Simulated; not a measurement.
Geometry relaxation of CH$_{5}$Al$_{2}$Li (part 2 of 2)

Continued. System: CH$_{5}$Al$_{2}$Li. Method: RKS PBE-D4/def2-SVP.

Geometry of the input (Å):
```
Li -1.2830  0.9488  0.1965
C  0.0849  -0.3773  -0.7505
Al 1.0756  1.1856  -0.4790
Al -0.6676  -1.3993  0.6230
H  0.5433  -1.0129  -1.5165
H  0.1281  2.1962  0.4176
H  0.3482  -2.4111  1.1278
H  -0.7239  -2.9346  0.9998
H  -1.6058  -0.3757  1.5145
```

## Trajectory as extended XYZ, continued
```
9
Properties=species:S:1:pos:R:3:forces:R:3 step=9 energy=-14500.38135
Li   -1.7171    0.4259    0.0281   -0.0749  -0.1317  -0.1186
C     0.0395   -0.3874   -0.8380   -0.0328  -0.0043   0.0803
Al    1.0083    1.0653   -0.3311   -0.1464   0.2318   0.1430
Al   -0.3558   -1.5722    0.8425    0.0970  -0.0269  -0.0627
H     0.1762   -0.9935   -1.7536    0.0018   0.0287  -0.0231
H     0.6437    2.4124    0.5065    0.2717  -0.1447  -0.1144
H     0.8086   -1.8491    1.9369   -0.0899   0.0458  -0.0579
H    -1.2143   -2.8208    0.2481    0.0328   0.0390   0.0566
H    -1.4892   -0.4607    1.4939   -0.0593  -0.0377   0.0970
9
Properties=species:S:1:pos:R:3:forces:R:3 step=10 energy=-14500.46655
Li   -1.8187    0.2815   -0.0549   -0.0449  -0.1371  -0.0246
C     0.0186   -0.3658   -0.8360   -0.1039  -0.0252   0.1908
Al    0.9670    1.0886   -0.3135   -0.0888   0.1903   0.1113
Al   -0.3446   -1.5628    0.8442   -0.0308   0.0772  -0.0585
H     0.1619   -0.9639   -1.7531    0.0472   0.0252  -0.1112
H     0.8253    2.4604    0.5295    0.2072  -0.1324  -0.1008
H     0.8062   -1.8255    1.9380    0.0379   0.0238   0.0211
H    -1.2055   -2.8119    0.2673    0.0158  -0.0220   0.0041
H    -1.5103   -0.4806    1.5116   -0.0398   0.0002  -0.0323
9
Properties=species:S:1:pos:R:3:forces:R:3 step=11 energy=-14500.53031
Li   -1.9154    0.1383   -0.1220   -0.0056  -0.0859   0.0021
C    -0.0130   -0.3503   -0.8176   -0.1346  -0.0494   0.1219
Al    0.9201    1.1064   -0.2879    0.0062   0.2457   0.1079
Al   -0.3451   -1.5504    0.8557   -0.0268   0.0983  -0.0551
H     0.1412   -0.9231   -1.7499    0.0711   0.0481  -0.1053
H     1.0177    2.4888    0.5429    0.1150  -0.1923  -0.1200
H     0.8225   -1.7887    1.9387    0.0079   0.0315   0.0365
H    -1.1806   -2.8135    0.2738   -0.0032  -0.0489   0.0160
H    -1.5475   -0.4877    1.4995   -0.0301  -0.0471  -0.0041
9
Properties=species:S:1:pos:R:3:forces:R:3 step=12 energy=-14500.57836
Li   -1.9901    0.0397   -0.1341   -0.0148   0.0431  -0.0503
C    -0.0523   -0.3210   -0.8132   -0.1559  -0.0189   0.0992
Al    0.9270    1.1102   -0.2845   -0.0232   0.1326   0.0981
Al   -0.3675   -1.5323    0.8513    0.1031  -0.0326   0.0216
H     0.1167   -0.8414   -1.7772    0.0022   0.0344  -0.0060
H     1.2154    2.4584    0.5438    0.0784  -0.1264  -0.0932
H     0.8056   -1.6671    1.9510   -0.0043   0.0353   0.0326
H    -1.1113   -2.8628    0.2970    0.0170  -0.0440  -0.0059
H    -1.6436   -0.5639    1.4990   -0.0025  -0.0235  -0.0962
9
Properties=species:S:1:pos:R:3:forces:R:3 step=13 energy=-14500.61605
Li   -2.0234    0.0068   -0.1759   -0.1904   0.0554   0.0723
C    -0.1308   -0.2908   -0.7778    0.2295  -0.0136  -0.1659
Al    0.9089    1.1063   -0.2568    0.0418   0.0674   0.0648
Al   -0.3706   -1.5407    0.8632   -0.0719  -0.0242  -0.0898
H     0.0370   -0.7612   -1.7724   -0.0036   0.0649   0.0639
H     1.4075    2.4210    0.5273    0.0033  -0.1478  -0.0879
H     0.7949   -1.5567    1.9882   -0.0444   0.0513  -0.0042
H    -1.0070   -2.9333    0.3083    0.1085   0.0141   0.0571
H    -1.7165   -0.6315    1.4291   -0.0728  -0.0675   0.0896
9
Properties=species:S:1:pos:R:3:forces:R:3 step=14 energy=-14500.67513
Li   -2.0694    0.0447   -0.1468   -0.2563   0.0669   0.0125
C    -0.1773   -0.2580   -0.7765    0.2197   0.0511  -0.0954
Al    0.9424    1.0821   -0.2483    0.0259  -0.0997   0.0200
Al   -0.4070   -1.5281    0.8481    0.0179  -0.2478  -0.0414
H    -0.0147   -0.6925   -1.7914   -0.0876   0.0722   0.1341
H     1.5694    2.3504    0.5003    0.0250  -0.0623  -0.0303
H     0.7368   -1.4107    2.0045   -0.0879   0.1072  -0.0434
H    -0.8352   -3.0220    0.3245    0.1015   0.2039   0.0961
H    -1.8451   -0.7461    1.4187    0.0418  -0.0916  -0.0521
9
Properties=species:S:1:pos:R:3:forces:R:3 step=15 energy=-14500.74917
Li   -2.1426    0.0517   -0.1313    0.0351  -0.0055   0.0893
C    -0.2165   -0.2231   -0.7661    0.2234   0.0545  -0.0842
Al    1.0025    1.0300   -0.2195   -0.2204  -0.2344   0.0037
Al   -0.4107   -1.5348    0.8230   -0.0598  -0.0175   0.0300
H    -0.0885   -0.6206   -1.8015   -0.1104   0.0786   0.1117
H     1.7051    2.2762    0.4880    0.0707  -0.0379   0.0122
H     0.6791   -1.2246    2.0147   -0.0842   0.0471  -0.1196
H    -0.7163   -3.0652    0.3489    0.1528   0.1463   0.0839
H    -1.9123   -0.8697    1.3769   -0.0072  -0.0311  -0.1269
9
Properties=species:S:1:pos:R:3:forces:R:3 step=16 energy=-14500.82964
Li   -2.1764    0.0957   -0.1136    0.0869  -0.0315   0.0476
C    -0.2593   -0.2135   -0.7669    0.2118   0.0743  -0.1134
Al    1.0183    0.9630   -0.1784   -0.2303  -0.2492   0.0973
Al   -0.4403   -1.5172    0.8206    0.0466  -0.0521  -0.1871
H    -0.1788   -0.5650   -1.8248   -0.1254   0.1009   0.1615
H     1.8186    2.1689    0.5098    0.0187  -0.1222  -0.0154
H     0.6534   -1.0673    1.9774   -0.1329   0.1469  -0.0884
H    -0.5305   -3.0903    0.4023    0.0586   0.1842   0.1328
H    -2.0051   -0.9547    1.3069    0.0661  -0.0514  -0.0351
9
Properties=species:S:1:pos:R:3:forces:R:3 step=17 energy=-14500.94649
Li   -2.1818    0.1116   -0.0911    0.0789  -0.0495   0.0522
C    -0.2892   -0.2057   -0.7923    0.2399  -0.0544  -0.1839
Al    1.0213    0.8841   -0.1134   -0.2449  -0.2975   0.2169
Al   -0.4314   -1.5184    0.7767   -0.1221   0.0550  -0.2069
H    -0.2520   -0.5000   -1.8709   -0.1062   0.1453   0.2165
H     1.8811    2.0669    0.5445    0.0020  -0.1599  -0.0075
H     0.5918   -0.8872    1.9341    0.0175   0.2132  -0.1986
H    -0.4317   -3.1168    0.4723    0.1075   0.2024   0.1359
H    -2.0084   -1.0147    1.2732    0.0273  -0.0546  -0.0247
9
Properties=species:S:1:pos:R:3:forces:R:3 step=18 energy=-14501.13610
Li   -2.1875    0.1153   -0.0802    0.0193  -0.0189  -0.0034
C    -0.3103   -0.2080   -0.8120    0.2202  -0.1616  -0.2005
Al    1.0071    0.7944   -0.0134   -0.2467  -0.3819   0.3890
Al   -0.4465   -1.5136    0.7463   -0.1786   0.0338  -0.4408
H    -0.2911   -0.4438   -1.9050   -0.1199   0.1836   0.2436
H     1.9211    1.9752    0.5745   -0.0031  -0.1926   0.0096
H     0.5831   -0.7242    1.8266    0.1298   0.3895  -0.2414
H    -0.3494   -3.1224    0.5394    0.1135   0.2179   0.1945
H    -2.0265   -1.0532    1.2570    0.0654  -0.0698   0.0495
9
Properties=species:S:1:pos:R:3:forces:R:3 step=19 energy=-14501.40233
Li   -2.1948    0.1128   -0.0803   -0.0721   0.0274  -0.0659
C    -0.3230   -0.2126   -0.8303    0.1806  -0.2425  -0.2291
Al    0.9776    0.7112    0.0936   -0.1618  -0.3710   0.5073
Al   -0.4629   -1.5164    0.7057   -0.2244   0.0078  -0.5869
H    -0.3183   -0.3834   -1.9344   -0.1277   0.1944   0.2581
H     1.9497    1.8843    0.6045   -0.0146  -0.2056  -0.0016
H     0.5818   -0.5739    1.7023    0.2045   0.4687  -0.2302
H    -0.2820   -3.1249    0.6129    0.1211   0.2208   0.2296
H    -2.0283   -1.0774    1.2592    0.0944  -0.1000   0.1186
9
Properties=species:S:1:pos:R:3:forces:R:3 step=20 energy=-14501.63413
Li   -2.2153    0.1070   -0.0933    0.0077   0.0262  -0.0169
C    -0.3369   -0.2084   -0.8593    0.0875  -0.2219  -0.3283
Al    0.9484    0.6296    0.1827   -0.0832   0.0301   0.1674
Al   -0.4850   -1.5268    0.6352   -0.1612  -0.1432  -0.4035
H    -0.3662   -0.2862   -1.9758   -0.0561   0.1167   0.3870
H     1.9927    1.7582    0.6526   -0.0279  -0.1564  -0.0827
H     0.5582   -0.4216    1.5833    0.0971   0.0440   0.1196
H    -0.1788   -3.1255    0.7353    0.0539   0.3657   0.1370
H    -2.0174   -1.1065    1.2725    0.0821  -0.0613   0.0204
9
Properties=species:S:1:pos:R:3:forces:R:3 step=21 energy=-14501.67849
Li   -2.2369    0.1187   -0.1215   -0.0957   0.0592  -0.0411
C    -0.3572   -0.1977   -0.8862    0.0032  -0.1044  -0.1101
Al    0.8886    0.6127    0.2367    0.2585   0.0668  -0.0058
Al   -0.5293   -1.5331    0.5679    0.1746  -0.1831   0.0208
H    -0.3919   -0.2069   -2.0030    0.0165   0.0642   0.3694
H     2.0420    1.6638    0.6302   -0.1291  -0.0974  -0.0661
H     0.5709   -0.4570    1.6010   -0.1106   0.0894  -0.1144
H    -0.0539   -3.0527    0.8618   -0.0957   0.1785  -0.0551
H    -2.0324   -1.1279    1.2463   -0.0216  -0.0733   0.0023
9
Properties=species:S:1:pos:R:3:forces:R:3 step=22 energy=-14501.63422 accepted=F
Li   -2.2718    0.1515   -0.1140    0.1290  -0.0953   0.0834
C    -0.3597   -0.1791   -0.8419   -0.1722   0.1356  -0.1260
Al    0.9668    0.5747    0.2034   -0.1720   0.1193   0.3470
Al   -0.5590   -1.5136    0.5635    0.2657  -0.2896   0.3094
H    -0.3959   -0.1733   -1.9376   -0.0477  -0.0428  -0.3799
H     2.1513    1.5819    0.5680    0.0103  -0.0308  -0.0464
H     0.4312   -0.3292    1.6169    0.1240  -0.0666  -0.0043
H     0.0337   -2.9778    0.8560   -0.0433  -0.0070  -0.0278
H    -2.0969   -1.3153    1.2189   -0.0938   0.2773  -0.1556
9
Properties=species:S:1:pos:R:3:forces:R:3 step=23 energy=-14501.67993
Li   -2.2534    0.0810   -0.0813    0.0365   0.0919  -0.1329
C    -0.3339   -0.1953   -0.8607   -0.0547   0.0021   0.2156
Al    0.9305    0.6084    0.2436   -0.1453  -0.0996  -0.1225
Al   -0.5122   -1.5425    0.5734    0.0025   0.3173  -0.1685
H    -0.4132   -0.1633   -1.9598    0.0516  -0.0151  -0.1317
H     2.0960    1.6380    0.5679    0.0588   0.0405   0.0716
H     0.4878   -0.4027    1.6125    0.1052   0.0247   0.0302
H    -0.0536   -3.0274    0.8696    0.0709  -0.2414   0.0481
H    -2.0481   -1.1763    1.1680   -0.1255  -0.1206   0.1901
9
Properties=species:S:1:pos:R:3:forces:R:3 step=24 energy=-14501.69103
Li   -2.2643    0.0981   -0.1361    0.1136  -0.0611   0.0964
C    -0.3602   -0.1856   -0.8559    0.0195  -0.0209  -0.1064
Al    0.9159    0.6106    0.2349   -0.0165   0.0284   0.0134
Al   -0.5108   -1.5300    0.5725   -0.1461  -0.0480   0.0978
H    -0.3925   -0.1776   -1.9627   -0.0008   0.0231   0.0180
H     2.0821    1.6426    0.5893   -0.0167  -0.0150  -0.0053
H     0.5397   -0.4198    1.6061    0.0005   0.0261  -0.0056
H    -0.0568   -3.0431    0.8625    0.0092   0.0449  -0.0287
H    -2.0533   -1.1754    1.2226    0.0373   0.0225  -0.0796
9
Properties=species:S:1:pos:R:3:forces:R:3 step=25 energy=-14501.69543
Li   -2.2495    0.1017   -0.1086    0.0445   0.0092  -0.0069
C    -0.3510   -0.1949   -0.8608   -0.0212  -0.0102   0.0232
Al    0.9186    0.6085    0.2326   -0.0279  -0.0059  -0.0075
Al   -0.5213   -1.5328    0.5786    0.0142   0.0246  -0.0331
H    -0.3977   -0.1775   -1.9659    0.0030  -0.0012  -0.0068
H     2.0824    1.6402    0.5873    0.0016   0.0012   0.0040
H     0.5279   -0.4099    1.6076   -0.0122  -0.0002   0.0014
H    -0.0449   -3.0364    0.8595   -0.0109  -0.0021   0.0078
H    -2.0646   -1.1790    1.2030    0.0090  -0.0154   0.0179
9
Properties=species:S:1:pos:R:3:forces:R:3 step=26 energy=-14501.69561
Li   -2.2320    0.1093   -0.1074   -0.0831   0.0351  -0.0164
C    -0.3530   -0.1971   -0.8629    0.0262  -0.0093  -0.0270
Al    0.9125    0.6099    0.2313    0.0476   0.0100   0.0131
Al   -0.5188   -1.5352    0.5755   -0.0026  -0.0153   0.0037
H    -0.3978   -0.1797   -1.9684    0.0044  -0.0033   0.0063
H     2.0759    1.6415    0.5894   -0.0050  -0.0005  -0.0005
H     0.5202   -0.4074    1.6070    0.0019   0.0003  -0.0026
H    -0.0500   -3.0414    0.8585    0.0007   0.0091  -0.0018
H    -2.0572   -1.1802    1.2102    0.0098  -0.0260   0.0251
9
Properties=species:S:1:pos:R:3:forces:R:3 step=27 energy=-14501.69592
Li   -2.2389    0.1175   -0.1050    0.0213  -0.0157   0.0176
C    -0.3532   -0.1982   -0.8650    0.0186   0.0022   0.0146
Al    0.9138    0.6080    0.2314   -0.0311  -0.0064  -0.0099
Al   -0.5204   -1.5364    0.5733   -0.0067   0.0026   0.0015
H    -0.3901   -0.1859   -1.9704   -0.0054   0.0021  -0.0078
H     2.0731    1.6432    0.5910    0.0024  -0.0007  -0.0012
H     0.5172   -0.4062    1.6063    0.0060  -0.0021   0.0039
H    -0.0480   -3.0421    0.8535   -0.0021   0.0079   0.0000
H    -2.0536   -1.1802    1.2180   -0.0030   0.0102  -0.0188
9
Properties=species:S:1:pos:R:3:forces:R:3 step=28 energy=-14501.69606
Li   -2.2385    0.1145   -0.1038    0.0018   0.0002  -0.0004
C    -0.3520   -0.1981   -0.8645    0.0071  -0.0004   0.0116
Al    0.9139    0.6086    0.2315   -0.0079  -0.0032  -0.0042
Al   -0.5205   -1.5356    0.5744    0.0020   0.0042  -0.0074
H    -0.3928   -0.1835   -1.9699   -0.0021  -0.0001  -0.0034
H     2.0746    1.6425    0.5900    0.0013   0.0009   0.0005
H     0.5197   -0.4072    1.6067   -0.0003  -0.0006  -0.0002
H    -0.0481   -3.0403    0.8562   -0.0010  -0.0004   0.0018
H    -2.0566   -1.1811    1.2126   -0.0007  -0.0007   0.0017
```

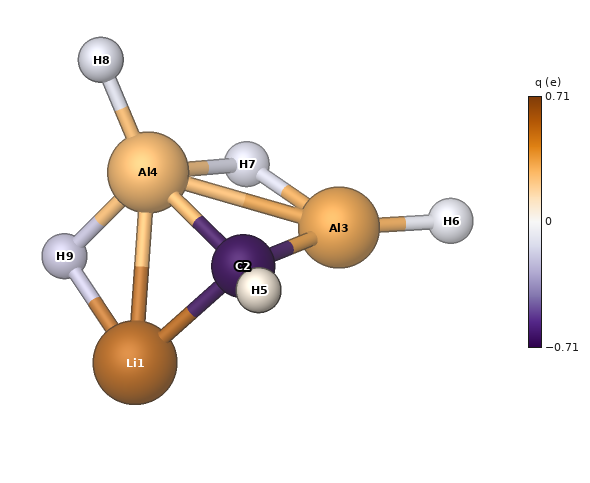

Mulliken charges, as the colour of each atom (ball-and-stick view, seen at a tilt; atoms are numbered from 1 in the order of the input). By element: Li +0.56, C −0.68, Al +0.30 to +0.38 and H −0.24 to +0.06 e.

## Results in brief

- outcome: converged
- total energy: −14501.6961 eV
- mean-field energy: −14501.5018 eV
- dispersion energy: −0.1943 eV
- SCF solution under orbital rotations: stable
- largest force (length of the vector) at the end: 0.014 eV/Å
- dipole moment: 4.36 D
- hardware: 2 threads of Arm Neoverse V2, 95 GiB of memory available, shared host
- wall time: 49 s (CPU time 94 s)
- peak memory: 0.16 GiB
